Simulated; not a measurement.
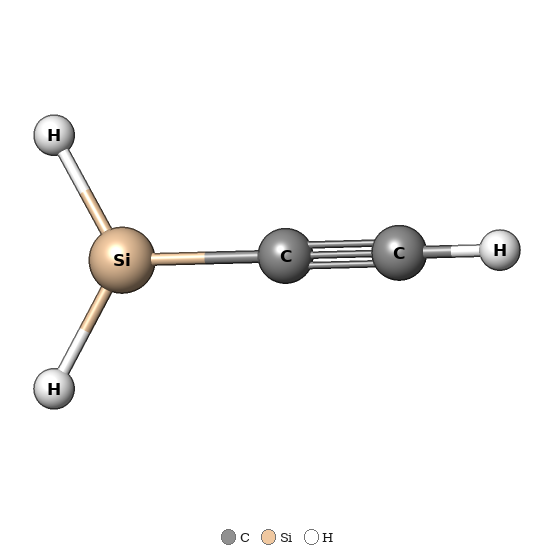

Charge +1, singlet. Computed geometry: PBE0-D4/def2-TZVP optimisation. No frequency run is at hand to confirm it as a minimum. Level of theory: RKS PBE0-D4/def2-TZVPP.

Give the LUMO energy (Kohn–Sham orbital) at this level.

−9.43 eV.

Estimate the HOMO energy (Kohn–Sham orbital).

−14.53 eV.

The PBE0-D4/def2-TZVPP run behind this (6 atoms in its input) took 1.4 s of wall time on 2 threads of Arm Neoverse V1. The host was shared, so the time is rough. The program was a development build.
